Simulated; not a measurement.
# Structure: 1T-ZrS₂ monolayer

1T-ZrS₂ monolayer; a = 3.686 Å in the plane. This is the relaxed structure, by r²SCAN with D4 dispersion.

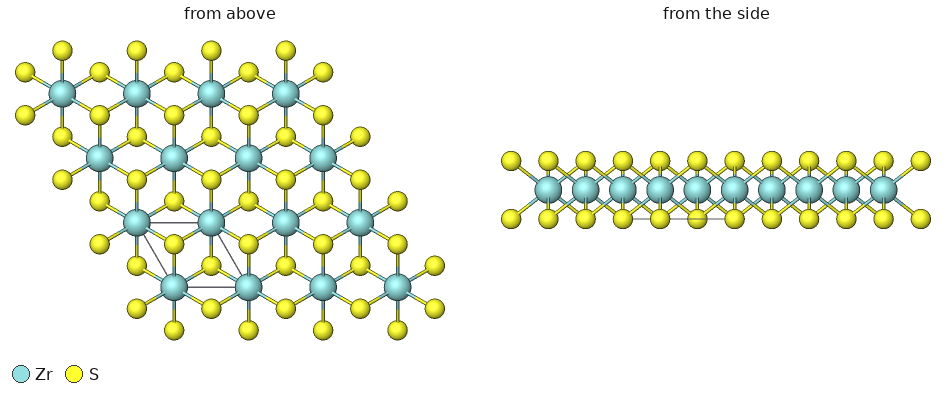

From bottom to top the planes hold S, Zr, S, and the layer measures 2.87 Å from the lowest to the highest nuclei. Each Zr has six S neighbours, 2.57 Å away, at the corners of an octahedron. Seen from above, the upper and lower neighbours of Zr show at different places, turned by about 60°, which tells the octahedron from a prism.

Run time: 29 s on 4 threads of Arm Neoverse V2, shared host (cell relaxation, r2SCAN-D4, ZrS2, 3 atoms, k-mesh 12×12×1, cutoff 500 eV).
